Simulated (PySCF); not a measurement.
# Run report: Zr⁺, atomic calculation

Zr⁺, configuration 1s2 2s2 2p6 3s2 3p6 3d10 4s2 4p6 4d1 5s1 5p1, multiplicity 4. Computed at this level: unrestricted B3LYP, aug-cc-pVTZ-DK, spin-free X2C-1e, Gaussian nucleus (PySCF).

**Output (extracts)**
```
damping factor = 0
level_shift factor = 0
DIIS = <class 'pyscf.scf.diis.CDIIS'>
diis_start_cycle = 1
diis_space = 10
diis_damp = 0
SCF conv_tol = 1e-09
SCF conv_tol_grad = None
number electrons alpha = 21  beta = 18
XC functionals = B3LYP
    P. J. Stephens, F. J. Devlin, C. F. Chabalowski, and M. J. Frisch.,  J. Phys. Chem. 98, 11623 (1994)
cycle= 1 E= -3597.79066882639  delta_E= -0.00962  |g|= 0.0343  |ddm|= 0.895
cycle= 2 E= -3597.79837174954  delta_E= -0.0077  |g|= 0.0326  |ddm|= 0.335
cycle= 3 E= -3597.80497181149  delta_E= -0.0066  |g|= 0.0382  |ddm|= 0.246
cycle= 4 E= -3597.7921005466  delta_E= 0.0129  |g|= 0.0392  |ddm|= 0.525
cycle= 5 E= -3597.78518110428  delta_E= 0.00692  |g|= 0.0805  |ddm|= 0.551
cycle= 6 E= -3597.7862020148  delta_E= -0.00102  |g|= 0.0725  |ddm|= 0.134
cycle= 7 E= -3597.78779586681  delta_E= -0.00159  |g|= 0.0499  |ddm|= 0.175
cycle= 8 E= -3597.7887048778  delta_E= -0.000909  |g|= 0.00907  |ddm|= 0.292
cycle= 9 E= -3597.78874871364  delta_E= -4.38e-05  |g|= 0.00102  |ddm|= 0.0568
cycle= 10 E= -3597.78874713357  delta_E= 1.58e-06  |g|= 0.00023  |ddm|= 0.00957
cycle= 11 E= -3597.78874705484  delta_E= 7.87e-08  |g|= 2.5e-05  |ddm|= 0.00229
cycle= 12 E= -3597.78874705153  delta_E= 3.31e-09  |g|= 2.47e-06  |ddm|= 0.000357
cycle= 13 E= -3597.78874705152  delta_E= 5.91e-12  |g|= 1.64e-07  |ddm|= 2.26e-05
converged SCF energy = -3597.78874705152  <S^2> = 3.7506286  2S+1 = 4.0003143
```

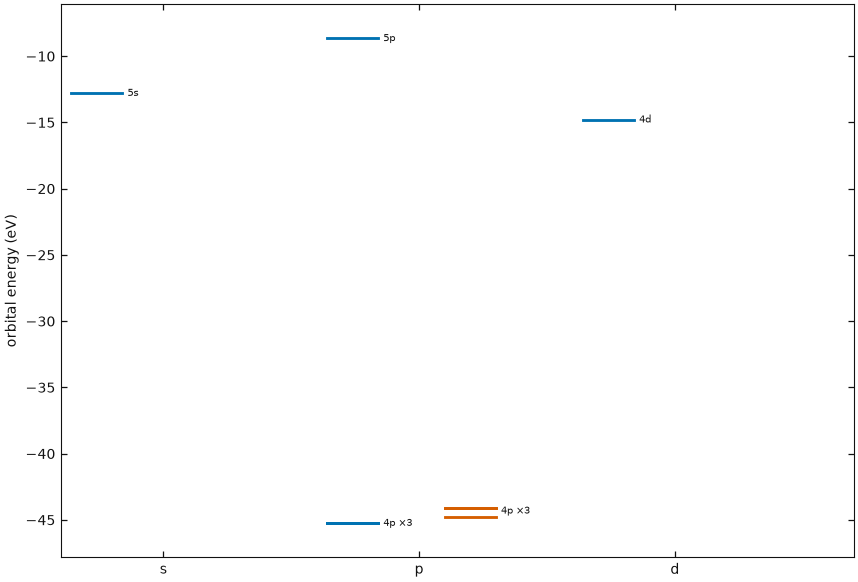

Fig. 1: Orbital energies of the mean field, from the top down to −45.3 eV, by angular momentum, α spin at the left of each column and β at the right; ×n counts the orbitals under one label. Empty levels that the record names by l alone aren't drawn. The highest filled orbital is 5p α at −8.67 eV, the lowest empty one d α at −12.2 eV.

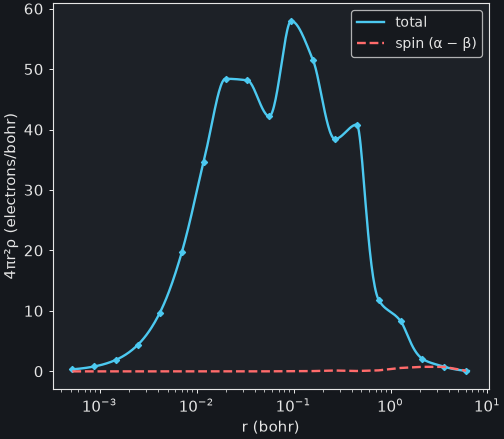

Fig. 2: Spherically averaged radial density 4πr²ρ of the mean field and its spin part; markers are the stored points, which are sparse, and the line is a monotone interpolation between them. The largest stored value is 58.0 electrons/bohr at r = 0.094 bohr. Root-mean-square radii of the shells: 3p 0.498, 4s 1.28, 4p 1.45, 4d 2.16, 5s 3.43, 5p 4.16 bohr.

**Input**
```python
from pyscf import gto, scf, dft, mp, cc
import basis_set_exchange as bse
mol = gto.M(atom="Zr 0 0 0", charge=1, spin=3, symmetry="D2h",
            basis=gto.basis.parse(bse.get_basis("aug-cc-pVTZ-DK", elements=["Zr"], fmt="nwchem")),
            nucmod="G")
mf = dft.UKS(mol, xc="B3LYP").sfx2c1e()
mf.irrep_nelec = {'Ag': (7, 6), 'B1g': (2, 1), 'B2g': (1, 1), 'B3g': (1, 1), 'B1u': (4, 3), 'B2u': (3, 3), 'B3u': (3, 3)}
mf.kernel()
```

The script is an equivalent of what the driver set up; the driver started from orbitals of its own, so the log can be shorter than this script's would be, and it computed the properties (radii, ⟨L²⟩, response) afterwards. It held the occupations shell by shell, which the script's counts by irreducible representation don't always enforce.

**Summary**

```tsv
quantity	value
outcome	converged
total energy	−3597.7887 hartree
⟨S²⟩	3.751
⟨L²⟩	8.03
SCF iterations	13
hardware	1 CPU thread, shared host
CPU time	86 s (integrals apart)
```

**Remarks**

The driver held the occupations shell by shell, and empty d levels lie below the filled 5p. Radii and densities are those of the two-component orbitals, without the picture-change correction, so the innermost s shells come out slightly too small (about 1 % for 1s near Z = 40, more for heavier atoms). This is not the ground configuration of the species. ⟨L²⟩ departs from that of the intended term, so the determinant mixes terms. Limits: unstable response matrix: no polarizability.
